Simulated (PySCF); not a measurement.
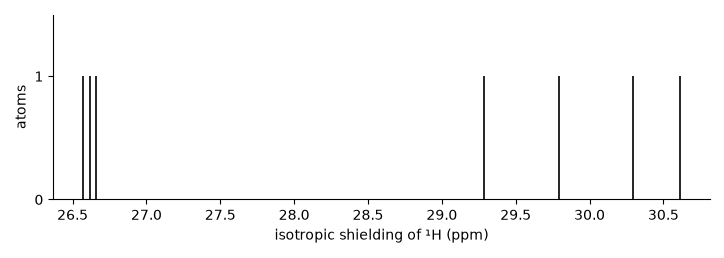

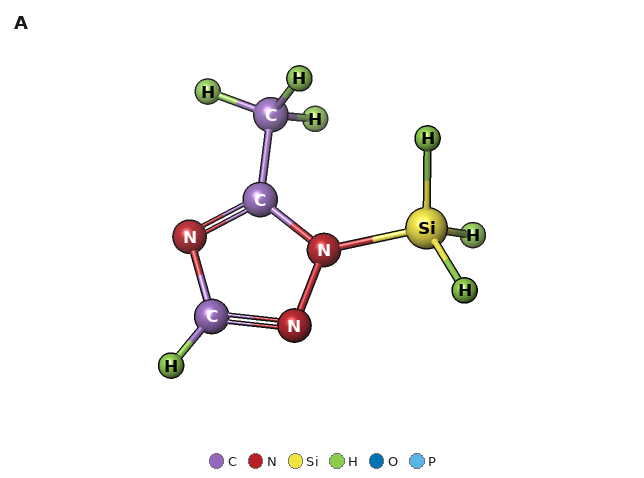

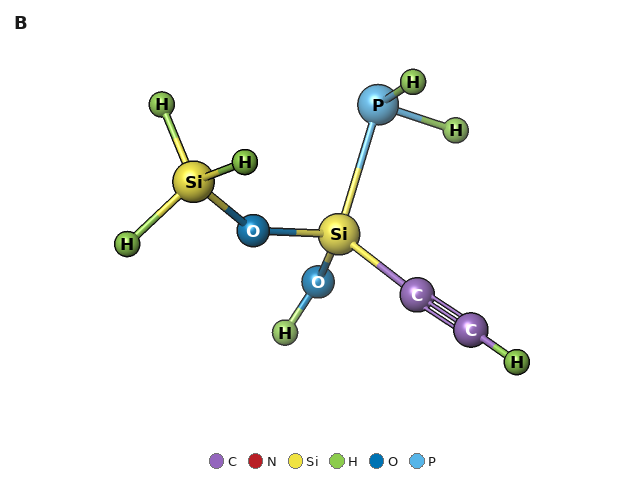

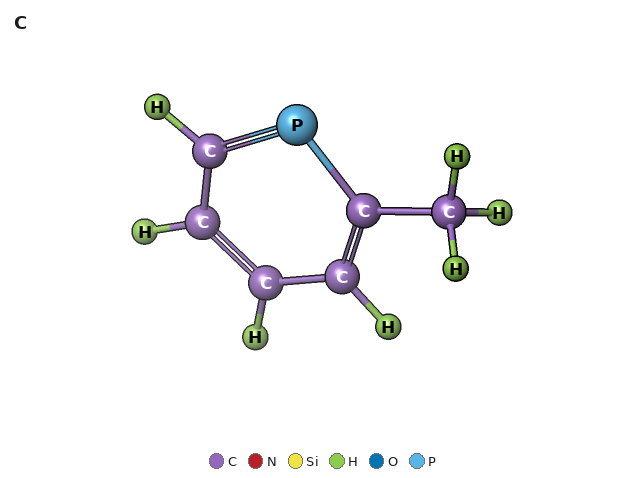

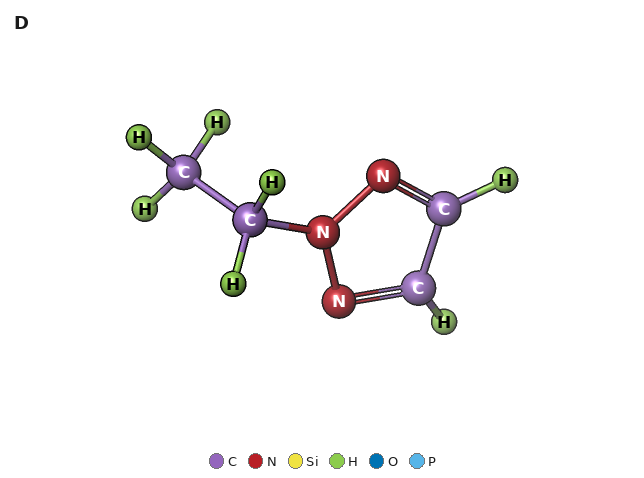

The sticks are computed shieldings of one of the molecules, for one fixed geometry (GFN2-xTB) with near-equal lines merged to their mean. Low shielding means a high chemical shift. Method: GIAO PBE0/pcSseg-1 NMR shielding, non-relativistic, gas phase (PySCF 2.14.0).

### Which molecule gives this pattern?

B, `C#C[Si@](O)(P)O[SiH3]`. Its 7 H atoms give lines at 26.57, 26.62, 26.66, 29.29, 29.79, 30.29, 30.61 ppm.

The geometry is semi-empirical. Around P, Si such bond lengths and angles can be off by a tenth of an ångström or more and by several degrees, and values that hang on the shape move with them.

Timing: 4 timed runs behind this (PBE0/pcSseg-1 NMR shielding; inputs of 14 atoms) took 20 to 33 s of wall time each, on one thread of Arm Neoverse V1 or Arm Neoverse V2. The hosts were shared with other jobs, which can slow a run.
